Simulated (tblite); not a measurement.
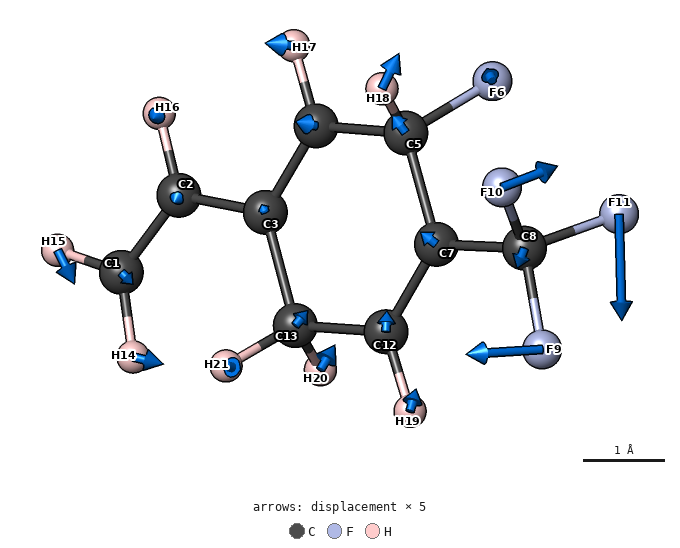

This is a relaxation of C$_{9}$H$_{8}$F$_{4}$. The starting structure is drawn; blue arrows show the displacements, 5 times their true length. The two geometries are superimposed by the best rigid fit.

Style: ball-and-stick. Shown from a free direction.

The calculation used GFN2-xTB geometry optimisation, gas phase in tblite 0.8.0. 

Q: What did the optimiser do to the structure, and how much energy did it gain?

A: The atom that moves furthest after the best rigid fit is an F atom (0.27 Å). By element the largest moves are F 0.27 Å, H 0.10 Å, C 0.07 Å. Near-neighbour distances that change, for instance: C–C 1.358 → 1.327 Å, C–F 1.369 → 1.396 Å, C–H 1.102 → 1.076 Å, C–C 1.508 → 1.486 Å. Among the angles between lasting bonds that change: C–C–C 124.5° → 121.1°, C–C–H 108.1° → 111.1°, C–C–C 112.8° → 115.7°. Over 63 geometry steps the energy falls by 0.150 eV. The run took 0.71 s on 2 threads of AMD EPYC 7R43 64-Core Processor, on a shared host.
